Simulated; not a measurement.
Single-point calculation, with input and output: SmCuO2 (part 1 of 2)

The run: single-point calculation of SmCuO2 (4 atoms in the cell). Method and program: DFT PBE+U by linear response, scalar-relativistic, plane waves, PAW.

The run did not end well. It belongs to a series of runs on one base structure; here: U by linear-response.

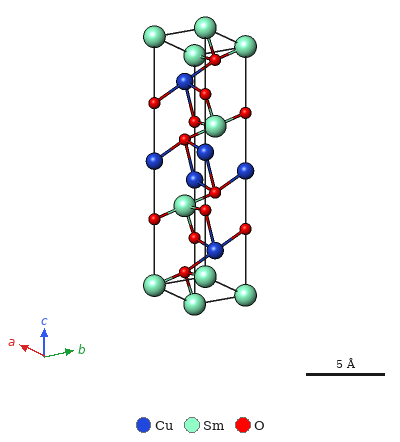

Fig. 1: The input geometry (ball-and-stick view of the cell 3 times as large as that of the calculation, set on its symmetry axes, seen at an oblique angle). Near neighbours in the crystal (not all of them lie inside the picture): Cu has 6 O at 2.76 Å; Sm has 6 O at 2.37 Å; O has 3 Cu at 2.76 Å and 3 Sm at 2.37 Å.

The input
```yaml
crystal:
  lattice:
    - [1.738223393, 1.0035637438, 6.310414219]
    - [-1.738223393, 1.0035637438, 6.310414219]
    - [0.0, -2.0071274878, 6.310414219]
  atoms:
    - { symbol: Cu, position: [0.5, 0.5, 0.5] }
    - { symbol: Sm, position: [0.0, 0.0, 0.0], spin: 5.0 }
    - { symbol: O, position: [0.2667, 0.2667, 0.2667] }
    - { symbol: O, position: [0.7333, 0.7333, 0.7333] }
basis:
  ecutwfc: 420
  ecutrho_ratio: 4
kpoints:
  mp_grid: { grid: [8, 8, 8] }
hamiltonian:
  xc: pbe
  hubbard:
    sites: [{ species: Sm, l: f, u_eff: linear-response }]
    lr: { qmesh: [2, 2, 2] }
    projectors: ortho-atomic
scf:
  occupations: { method: gaussian, width: 0.05 }
output:
  forces: true
  stress: true
  eigenvalues: true
  populations: true
  hubbard: { sites: [{ species: Sm, l: f }] }
  dos: { projected: true, de: 0.02 }
  write_density: true
  write_potential: true
  elf: true
  volumetric_format: npy
magnetization:
  spin_polarized: true
```

Hardware: 4 threads of Intel Xeon (Granite Rapids), 16 GiB of memory available, shared host.

Command:
```bash
dft run input.yaml --threads 4 --pin off --max-ram 6144MiB --backend cpu --events-out ev --progress --plain --runs-dir out
```

Log
```
Warning: output.stress: scf.convergence.dr2_threshold = 1e-7 eV (the SCF's general default) is looser than the 4e-10 eV advised for a printed stress (1e-10 eV for each atom of the cell: 4). What an SCF threshold leaves in a stress goes as its square root, and in the free energy as the threshold itself, and one threshold admits the most on a small cell: of the crystals measured, under no hybrid functional and no lock of the moments, on runs that ended without the residual-converged pass, on stresses that held no estimate of that error, the worst erred by over 100 MPa in a component at 1e-7 eV an atom and by under 5 at 1e-10. Set scf.convergence.dr2_threshold to 4e-10 eV or tighter. The threshold is an SCF's pass mark: one that does not reach it within its budget of iterations ends unconverged, or closes short of it on a stop that the run arms, and scf.convergence.dr2_threshold's page says what that costs each kind of run
basis.fft_grid_basis auto: the FFT boxes are laid along the combinations [[1, -1, 0], [0, 1, 0], [0, -1, 1]] of the cell's own vectors, 3.476, 6.622 and 3.476 Å long. The dense box has 24×45×24 points. Along the cell's own vectors, as sized, it would have 45×45×45, 3.52 times as many. Of the 12 symmetry operations that the crystal satisfies within crystal.symmetry.tolerance (time reversal apart; of a slab, those that keep its plane) the dense box along the cell's own vectors carries 12, and the one as laid loses 8 of those. basis.fft_grid_basis: typed keeps the cell's own vectors: state it where this run's energies or levels are differenced outside the engine with another run's, or held beside a run that keeps those vectors. Those combinations have planes normal to reciprocal vector 3, as the cell's own vectors have. Each planar average written beside output.write_density, output.write_potential has a row for each plane of the box: 24. The volumetric files lie along those combinations, not along the cell's own vectors: a cube or XSF file states them, and fields.json those of NumPy files.
Engine: dft, x86_64-unknown-linux-gnu
Pseudopotentials: kind: paw
Pseudopotential: Cu, paw, valence charge 19, recommended cutoff 420 eV (normal), Cu.paw
Pseudopotential: Sm, paw, valence charge 16, recommended cutoff 420 eV (normal), Sm.paw
Pseudopotential: O, paw, valence charge 6, recommended cutoff 420 eV (normal), O.paw
Functional definition: PBE
  parameter kappa = 0.804
  parameter beta = 0.06672455060314922
  exchange = pbe_x(kappa = kappa, mu = beta*pi^2/3)
  correlation = pbe_c(beta = beta)
davidson cushion auto → off  (block headroom 6 ≥ Hubbard manifold empty extent 5; pin scf.eigensolver.cushion to override)
LR-U cycle 1: input U_eff = [0.000] eV
Crystal: 4 atoms, lattice volume = 66.048 Å³
Basis set: ecut = 420 eV, 1287 PW (Γ), FFT grids on a1−a2, a2, −a2+a3, exchange–correlation on 48×90×48 points (8 copies of the dense FFT grid, shifted against one another)
Bands: 32, of which v1, the nominal top of the filled ones, is band 24 counted from 1 (23 counted from 0)
Symmetry: 12 space group operations
Space group: R-3m (ITA 166), of the structure as read, at distance tolerance 4.0e-5 Å
Magnetic group: BNS 166.97 (UNI 1327), of the structure as read, at distance tolerance 4.0e-5 Å
k-points: 65 of 512
Non-local potential: Cu, projectors of the file, l = 0: 3, l = 1: 2, l = 2: 3, l = 3: 1
Non-local potential: Sm, projectors of the file, l = 0: 3, l = 1: 2, l = 2: 2, l = 3: 3
Non-local potential: O, projectors of the file, l = 0: 2, l = 1: 2, l = 2: 1
PAW form: soft (Blöchl's): semilocal exchange-correlation on the pseudo side does not see the compensation charge
PAW one-centre angular grid: Cu, 590 points (default); XC on 64 Gauss nodes
PAW one-centre angular grid: Sm, 590 points (default); XC on 64 Gauss nodes
PAW one-centre angular grid: O, 110 points (default); XC on 64 Gauss nodes
Initial density: superposition of atomic densities (chi_scale 0.1, normalization cell, long waves kept (reshape's long-wave potential 0.03 eV rms))
Starting moments: Σ|m| = 5 μB on 1 of 4 sites
Initial wavefunctions: pseudopotential atomic-orbital guess
Functional: x = pbe(κ = 0.804, μ = 0.2195149727645171), c = pbe(β = 0.06672455060314922)
```

Cost: the run behind this (4 atoms in its input) was stopped at its time limit after 76 s of wall time on 4 threads of Intel Xeon 6975P-C (Granite Rapids). The machine was shared with other jobs. The program was a development build.
